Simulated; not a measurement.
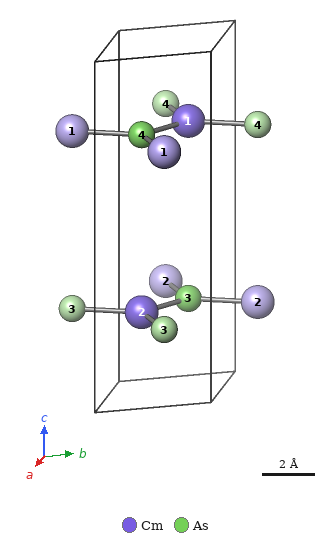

*The input geometry (ball-and-stick view of the cell of the calculation, with the vacuum cut short, seen slightly off an axis; neighbours outside the cell are drawn fainter; atoms are numbered from 1 in the order of the input).*

# Geometry relaxation, with input and output: CmAs (part 1 of 2)

CmAs (P6₃/mmc, 4 atoms in the cell), computed with DFT PBE, scalar-relativistic, plane waves, PAW, spin-polarised.

The structure was built on a prototype by a generator; it need not be a known phase. It belongs to a series of runs on one base structure; here: volume × 0.960. Figures and captions count atoms from 1; the log counts them from 0 in places.

Input
```yaml
crystal:
  lattice:
    - [4.7790945016, 1.0e-10, 0.0]
    - [-2.3895472509, 4.1388172455, 0.0]
    - [0.0, 0.0, 14.3298382537]
  atoms:
    - { symbol: Cm, position: [0.3333333333, 0.6666666667, 0.25], spin: 7.24 }
    - { symbol: Cm, position: [0.6666666667, 0.3333333333, 0.75], spin: 7.24 }
    - { symbol: As, position: [0.3333333333, 0.6666666667, 0.75] }
    - { symbol: As, position: [0.6666666667, 0.3333333333, 0.25] }
basis:
  ecutwfc: 420
  ecutrho_ratio: 4
kpoints:
  mp_grid: { grid: [8, 8, 4] }
hamiltonian:
  xc: pbe
scf:
  occupations: { method: gaussian, width: 0.05 }
output:
  forces: true
  stress: true
  eigenvalues: true
  populations: true
magnetization:
  spin_polarized: true
relax:
  f_tol: 0.01
  max_steps: 40
  cell: { stress_tol: 0.1, fix: [volume] }
```

Launch command:
```bash
dft run input.yaml --threads 2 --pin off --max-ram 3072MiB --backend cpu --events-out ev --progress --plain --runs-dir out
```

What the program printed
```
Cm: projections on atomic orbitals take those of the free atom [Xe 4f14 5d10] 5f7 6s2 6p6 6d1 7s2, of charge +0.00 (hamiltonian.pseudopotentials.projection_atoms); the dataset's partial waves leave at most 1.5e-4 of an orbital's norm unspanned inside its sphere
Engine: dft, aarch64-unknown-linux-gnu
Pseudopotentials: kind: paw
Pseudopotential: Cm, paw, valence charge 18, recommended cutoff 420 eV (normal), Cm.paw
Pseudopotential: As, paw, valence charge 15, recommended cutoff 420 eV (normal), As.paw
Functional definition: PBE
  parameter kappa = 0.804
  parameter beta = 0.06672455060314922
  exchange = pbe_x(kappa = kappa, mu = beta*pi^2/3)
  correlation = pbe_c(beta = beta)
Crystal: 4 atoms, lattice volume = 283.441 Å³
Basis set: ecut = 420 eV, 5465 PW (Γ), exchange–correlation on 64×64×192 points (8 copies of the dense FFT grid, shifted against one another)
Bands: 49, of which v1, the nominal top of the filled ones, is band 33 counted from 1 (32 counted from 0)
Symmetry: 24 space group operations
Space group: P63/mmc (ITA 194), of the structure as read, at distance tolerance 6.6e-5 Å
Magnetic group: BNS 194.263 (UNI 1493), of the structure as read, at distance tolerance 6.6e-5 Å
k-points: 30 of 256
Non-local potential: Cm, projectors of the file, l = 0: 3, l = 1: 2, l = 2: 2, l = 3: 3
Non-local potential: As, projectors of the file, l = 0: 2, l = 1: 2, l = 2: 3, l = 3: 1
PAW form: soft (Blöchl's): semilocal exchange-correlation on the pseudo side does not see the compensation charge
PAW one-centre angular grid: Cm, 590 points (default); XC on 64 Gauss nodes
PAW one-centre angular grid: As, 590 points (default); XC on 64 Gauss nodes
Initial density: superposition of atomic densities (neutral atoms: chi_scale 0, normalization atom)
Starting moments: Σ|m| = 14.48 μB on 2 of 4 sites
Initial wavefunctions: pseudopotential atomic-orbital guess
Functional: x = pbe(κ = 0.804, μ = 0.2195149727645171), c = pbe(β = 0.06672455060314922)
SCF iter   1: F=—  HF=-42104.279451 eV  |F-HF|=—  |Δ(HF+E_count)|=         —  Δρ=1.74e-2 (↑1.61e-2 ↓1.74e-2)  dr2=9.01e0  dr2_m=4.89e-2  M=14.000 μB ∫|m|=14.166 μB  β_m=0.30  ethr=3.10e-3  ⟨swp⟩=6.3  Hψ=11248  notcnv=0
Mixer restart at iter 1: flushing history
preconditioner: auto → Resta (q_TF=auto, 2.140 Å⁻¹)  ε∞=5.2  [insulator: Δε(μ)=1.778 eV  Ē_g=5.867 eV  σ=0.050 eV  W_gap=1.00  n_scr=50 (ndim 8)  ℏωp=12.1 eV  f_vac=0.408  D(μ)=0.00/eV (n_scr^D=0)  ε∞_Penn≈5.2]
spin=Collinear: Resta preconditioning applied to the charge; magnetization (m = ρ↑ − ρ↓) channel mixes plain (no charge-response kernel on spin).
SCF iter   2: F=—  HF=-42102.716220 eV  |F-HF|=—  |Δ(HF+E_count)|=    1.56e0  Δρ=1.16e-2 (↑1.12e-2 ↓1.16e-2)  dr2=4.26e0  dr2_m=2.23e-2  M=14.000 μB ∫|m|=14.173 μB  β_m=0.59  ethr=3.10e-3  ⟨swp⟩=2.1  Hψ=4664  notcnv=0  defer=234
SCF iter   3: F=—  HF=-42101.519670 eV  |F-HF|=—  |Δ(HF+E_count)|=    1.20e0  Δρ=3.73e-3 (↑3.25e-3 ↓3.73e-3)  dr2=3.07e-1  dr2_m=7.22e-3  M=14.000 μB ∫|m|=14.171 μB  β_m=0.65  ethr=3.10e-3  ⟨swp⟩=2.9  Hψ=4730  notcnv=0  defer=234
SCF iter   4: F=—  HF=-42101.517584 eV  |F-HF|=—  |Δ(HF+E_count)|=   2.09e-3  Δρ=2.20e-3 (↑1.51e-3 ↓2.20e-3)  dr2=9.54e-2  dr2_m=3.14e-3  M=14.000 μB ∫|m|=14.149 μB  β_m=0.77  ethr=4.64e-4  ⟨swp⟩=2.5  Hψ=5915  notcnv=0  defer=244
SCF iter   5: F=—  HF=-42101.531517 eV  |F-HF|=—  |Δ(HF+E_count)|=   1.39e-2  Δρ=5.63e-4 (↑5.63e-4 ↓5.08e-4)  dr2=1.35e-2  dr2_m=1.03e-4  M=14.000 μB ∫|m|=14.121 μB  β_m=0.88  ethr=1.44e-4  ⟨swp⟩=2.6  Hψ=5291  notcnv=0  defer=253
SCF iter   6: F=—  HF=-42101.539466 eV  |F-HF|=—  |Δ(HF+E_count)|=   7.95e-3  Δρ=4.15e-4 (↑4.15e-4 ↓3.48e-4)  dr2=3.12e-3  dr2_m=1.54e-5  M=14.000 μB ∫|m|=14.116 μB  β_m=0.91  ethr=2.05e-5  ⟨swp⟩=2.9  Hψ=5521  notcnv=0  defer=247
SCF iter   7: F=—  HF=-42101.543593 eV  |F-HF|=—  |Δ(HF+E_count)|=   4.13e-3  Δρ=3.40e-4 (↑3.40e-4 ↓1.34e-4)  dr2=5.71e-4  dr2_m=1.07e-4  M=14.000 μB ∫|m|=14.118 μB  β_m=0.94  ethr=4.73e-6  ⟨swp⟩=2.4  Hψ=5233  notcnv=0  defer=247
SCF iter   8: F=—  HF=-42101.544786 eV  |F-HF|=—  |Δ(HF+E_count)|=   1.19e-3  Δρ=5.22e-5 (↑5.22e-5 ↓4.36e-5)  dr2=8.00e-5  dr2_m=1.47e-6  M=14.000 μB ∫|m|=14.121 μB  β_m=0.97  ethr=8.65e-7  ⟨swp⟩=2.5  Hψ=4982  notcnv=0  defer=247
SCF iter   9: F=—  HF=-42101.544999 eV  |F-HF|=—  |Δ(HF+E_count)|=   2.12e-4  Δρ=1.22e-5 (↑1.22e-5 ↓1.11e-5)  dr2=3.30e-6  dr2_m=2.62e-8  M=14.000 μB ∫|m|=14.122 μB  β_m=0.99  ethr=1.21e-7  ⟨swp⟩=2.3  Hψ=4350  notcnv=0  defer=247
SCF iter  10: F=—  HF=-42101.545023 eV  |F-HF|=—  |Δ(HF+E_count)|=   2.40e-5  Δρ=4.41e-6 (↑4.41e-6 ↓2.69e-6)  dr2=2.18e-7  dr2_m=7.73e-9  M=14.000 μB ∫|m|=14.122 μB  β_m=0.99  ethr=4.99e-9  ⟨swp⟩=2.8  Hψ=4270  notcnv=0  defer=247
SCF iter  11: F=—  HF=-42101.545024 eV  |F-HF|=—  |Δ(HF+E_count)|=   1.14e-6  Δρ=4.18e-6 (↑1.32e-6 ↓4.18e-6)  dr2=1.20e-7  dr2_m=6.38e-9  M=14.000 μB ∫|m|=14.122 μB  β_m=1.00  ethr=3.30e-10  ⟨swp⟩=2.7  Hψ=4268  notcnv=0  defer=247
SCF iter  12: F=-42101.545024 eV  HF=-42101.545024 eV  |F-HF|=3.29e-9  |Δ(HF+E_count)|=   4.10e-8  Δρ=5.84e-7 (↑5.84e-7 ↓4.57e-7)  dr2=4.43e-9  dr2_m=3.46e-11  M=14.000 μB ∫|m|=14.122 μB  ethr=1.52e-10  ⟨swp⟩=11.5  Hψ=12047  notcnv=0
SCF 1 converged in 12 iterations: F = -42101.545024 eV  dr2 = 4.43e-9
  greatest PAW one-centre occupation: 0.999 electrons in one spin orbital (limit 2), on the As atom at site 3 (counted from 0), in its partial waves of l = 2
relax step   1: F+E_penalty+E_count = -42101.54502402 eV  Δ(F+E_penalty+E_count) = +0.000e0 eV  max|allowed force component| = 1.018e-16 eV/Å  Δτ_max = 0.0000 Å  P = +0.413 GPa  Ω = 283.441 Å³  fix = [volume]  reactions: volume +0.413 GPa  (12 SCF iters, dr2 threshold 1.00e-7 eV, accepted)
Basis set: ecut = 420 eV, 5459 PW (Γ), exchange–correlation on 64×64×192 points (8 copies of the dense FFT grid, shifted against one another)
Initial density: handed on by an earlier stage of this run
Starting moments: Σ|m| = 14.48 μB on 2 of 4 sites; this step starts from the density that it was given
Initial wavefunctions: those handed on with the density
iter 1 solved again at ethr=2.30e-6 eV; its pass at ethr=3.10e-3 eV (dr2=1.52e-3 eV) is discarded
SCF iter   1: F=—  HF=-42101.552772 eV  |F-HF|=—  |Δ(HF+E_count)|=         —  Δρ=1.02e-3 (↑1.00e-3 ↓1.02e-3)  dr2=1.42e-3  dr2_m=2.38e-3  M=14.000 μB ∫|m|=14.124 μB  β_m=0.65  ethr=2.30e-6  ⟨swp⟩=2.5  Hψ=14971  notcnv=0
preconditioner: auto → Resta (q_TF=auto, 2.140 Å⁻¹)  ε∞=6.5  [insulator: Δε(μ)=0.674 eV  Ē_g=5.135 eV  σ=0.050 eV  W_gap=1.00  n_scr=50 (ndim 8)  ℏωp=12.1 eV  f_vac=0.470  D(μ)=0.00/eV (n_scr^D=0)  ε∞_Penn≈6.5]
spin=Collinear: Resta preconditioning applied to the charge; magnetization (m = ρ↑ − ρ↓) channel mixes plain (no charge-response kernel on spin).
SCF iter   2: F=—  HF=-42101.554884 eV  |F-HF|=—  |Δ(HF+E_count)|=   2.11e-3  Δρ=4.31e-4 (↑3.97e-4 ↓4.31e-4)  dr2=2.98e-4  dr2_m=3.97e-4  M=14.000 μB ∫|m|=14.122 μB  β_m=0.65  ethr=2.15e-6  ⟨swp⟩=2.0  Hψ=4682  notcnv=0
SCF iter   3: F=—  HF=-42101.555419 eV  |F-HF|=—  |Δ(HF+E_count)|=   5.35e-4  Δρ=6.84e-5 (↑6.04e-5 ↓6.84e-5)  dr2=5.12e-5  dr2_m=4.72e-6  M=14.000 μB ∫|m|=14.122 μB  β_m=0.64  ethr=4.51e-7  ⟨swp⟩=2.0  Hψ=4884  notcnv=0
SCF iter   4: F=—  HF=-42101.555457 eV  |F-HF|=—  |Δ(HF+E_count)|=   3.80e-5  Δρ=2.91e-5 (↑2.84e-5 ↓2.91e-5)  dr2=2.05e-5  dr2_m=2.32e-7  M=14.000 μB ∫|m|=14.122 μB  β_m=0.82  ethr=7.75e-8  ⟨swp⟩=2.0  Hψ=4800  notcnv=0
SCF iter   5: F=—  HF=-42101.555486 eV  |F-HF|=—  |Δ(HF+E_count)|=   2.92e-5  Δρ=9.34e-6 (↑7.83e-6 ↓9.34e-6)  dr2=2.25e-6  dr2_m=2.62e-8  M=14.000 μB ∫|m|=14.122 μB  β_m=0.91  ethr=3.10e-8  ⟨swp⟩=2.0  Hψ=3747  notcnv=0
SCF iter   6: F=—  HF=-42101.555490 eV  |F-HF|=—  |Δ(HF+E_count)|=   3.67e-6  Δρ=1.03e-5 (↑6.61e-6 ↓1.03e-5)  dr2=9.89e-7  dr2_m=1.85e-8  M=14.000 μB ∫|m|=14.122 μB  β_m=0.85  ethr=3.41e-9  ⟨swp⟩=2.0  Hψ=4802  notcnv=0
SCF iter   7: F=-42101.555490 eV  HF=-42101.555490 eV  |F-HF|=2.74e-8  |Δ(HF+E_count)|=   4.49e-8  Δρ=4.13e-6 (↑1.46e-6 ↓4.13e-6)  dr2=1.13e-7  dr2_m=1.56e-8  M=14.000 μB ∫|m|=14.122 μB  ethr=6.06e-10  ⟨swp⟩=3.0  Hψ=10459  notcnv=0
SCF 2 converged in 7 iterations: F = -42101.555490 eV  dr2 = 1.13e-7
relax step   2: F+E_penalty+E_count = -42101.55548979 eV  Δ(F+E_penalty+E_count) = -1.047e-2 eV  max|allowed force component| = 8.847e-17 eV/Å  Δτ_max = 0.0000 Å  P = -0.044 GPa  Ω = 283.441 Å³  energy of the carried Pulay correction = -4.995e-5 eV  fix = [volume]  reactions: volume -0.044 GPa  (7 SCF iters, dr2 threshold 4.00e-7 eV, accepted)
Basis set: ecut = 420 eV, 5459 PW (Γ), exchange–correlation on 72×72×192 points (8 copies of the dense FFT grid, shifted against one another)
Initial wavefunctions: pseudopotential atomic-orbital guess (no wavefunctions were taken with the density)
iter 1 solved again at ethr=5.78e-8 eV; its pass at ethr=3.10e-3 eV (dr2=3.81e-5 eV) is discarded
SCF iter   1: F=—  HF=-42101.555518 eV  |F-HF|=—  |Δ(HF+E_count)|=         —  Δρ=1.49e-5 (↑1.49e-5 ↓8.23e-6)  dr2=1.37e-7  dr2_m=2.56e-7  M=14.000 μB ∫|m|=14.122 μB  β_m=0.65  ethr=5.78e-8  ⟨swp⟩=3.7  Hψ=18851  notcnv=0
preconditioner: auto → Resta (q_TF=auto, 2.140 Å⁻¹)  ε∞=6.5  [insulator: Δε(μ)=0.705 eV  Ē_g=5.142 eV  σ=0.050 eV  W_gap=1.00  n_scr=50 (ndim 8)  ℏωp=12.1 eV  f_vac=0.469  D(μ)=0.00/eV (n_scr^D=0)  ε∞_Penn≈6.5]
spin=Collinear: Resta preconditioning applied to the charge; magnetization (m = ρ↑ − ρ↓) channel mixes plain (no charge-response kernel on spin).
SCF iter   2: F=—  HF=-42101.555545 eV  |F-HF|=—  |Δ(HF+E_count)|=   2.71e-5  Δρ=5.84e-6 (↑5.84e-6 ↓4.10e-6)  dr2=4.57e-8  dr2_m=4.97e-8  M=14.000 μB ∫|m|=14.122 μB  β_m=0.65  ethr=2.08e-10  ⟨swp⟩=2.4  Hψ=4989  notcnv=0
SCF iter   3: F=—  HF=-42101.555548 eV  |F-HF|=—  |Δ(HF+E_count)|=   3.06e-6  Δρ=1.06e-6 (↑7.91e-7 ↓1.06e-6)  dr2=1.51e-8  dr2_m=1.43e-9  M=14.000 μB ∫|m|=14.122 μB  β_m=0.68  ethr=6.93e-11  ⟨swp⟩=2.0  Hψ=4920  notcnv=0
SCF iter   4: F=—  HF=-42101.555547 eV  |F-HF|=—  |Δ(HF+E_count)|=   1.61e-6  Δρ=4.24e-7 (↑4.02e-7 ↓4.24e-7)  dr2=7.62e-9  dr2_m=1.16e-10  M=14.000 μB ∫|m|=14.122 μB  β_m=0.84  ethr=2.28e-11  ⟨swp⟩=2.0  Hψ=4783  notcnv=0
SCF iter   5: F=—  HF=-42101.555547 eV  |F-HF|=—  |Δ(HF+E_count)|=   1.72e-8  Δρ=2.05e-7 (↑2.00e-7 ↓2.05e-7)  dr2=1.53e-9  dr2_m=3.52e-11  M=14.000 μB ∫|m|=14.122 μB  β_m=0.92  ethr=1.15e-11  ⟨swp⟩=2.2  Hψ=3768  notcnv=0
SCF iter   6: F=—  HF=-42101.555547 eV  |F-HF|=—  |Δ(HF+E_count)|=  7.06e-10  Δρ=1.79e-7 (↑1.79e-7 ↓1.43e-7)  dr2=4.96e-10  dr2_m=3.35e-12  M=14.000 μB ∫|m|=14.122 μB  β_m=0.79  ethr=2.32e-12  ⟨swp⟩=2.6  Hψ=4621  notcnv=0
SCF iter   7: F=—  HF=-42101.555547 eV  |F-HF|=—  |Δ(HF+E_count)|=  7.28e-12  Δρ=6.33e-8 (↑4.61e-8 ↓6.33e-8)  dr2=1.64e-11  dr2_m=5.83e-12  M=14.000 μB ∫|m|=14.122 μB  β_m=0.90  ethr=1.00e-12  ⟨swp⟩=2.5  Hψ=4560  notcnv=0
SCF iter   8: F=-42101.555547 eV  HF=-42101.555547 eV  |F-HF|=7.28e-12  |Δ(HF+E_count)|=  2.91e-11  Δρ=4.36e-8 (↑1.12e-8 ↓4.36e-8)  dr2=7.01e-12  dr2_m=1.32e-12  M=14.000 μB ∫|m|=14.122 μB  ethr=1.00e-12  ⟨swp⟩=2.1  Hψ=7915  notcnv=0
SCF 3 converged in 8 iterations: F = -42101.555547 eV  dr2 = 7.01e-12
relax step   3: F+E_penalty+E_count = -42101.55554666 eV  Δ(F+E_penalty+E_count) = -5.687e-5 eV  max|allowed force component| = 1.486e-16 eV/Å  Δτ_max = 0.0000 Å  P = -0.043 GPa  Ω = 283.441 Å³  fix = [volume]  reactions: volume -0.043 GPa  stress off target by 5.74e-2 GPa on what of the cell is left free  SCF on the basis re-selected at this cell (its energy is not comparable with the rows above)  (8 SCF iters)
```

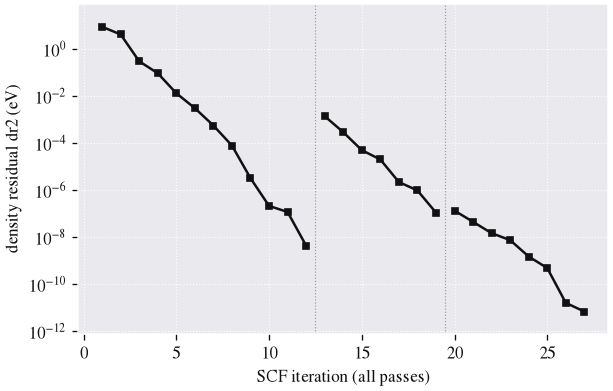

*Convergence of the self-consistent field: density residual dr2 against the SCF iteration. The dotted lines part the SCF passes of the relaxation: geometry steps, rejected trials and re-solves on a re-selected basis.*

The passes take 12, 7 and 8 iterations.

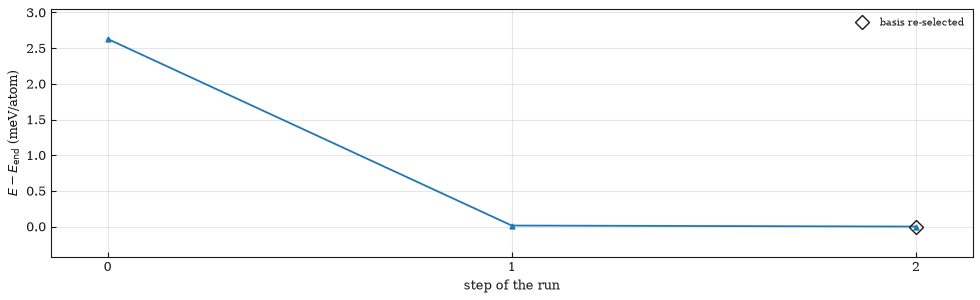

*Progress of the relaxation, step by step (the first geometry is step 0 here and step 1 in the log).*

Time and hardware: the PBE fixed-volume relaxation behind this (4 atoms in its input) took 72 s of wall time on 2 threads of Arm Neoverse V2. The host was shared, and the program was a development build.
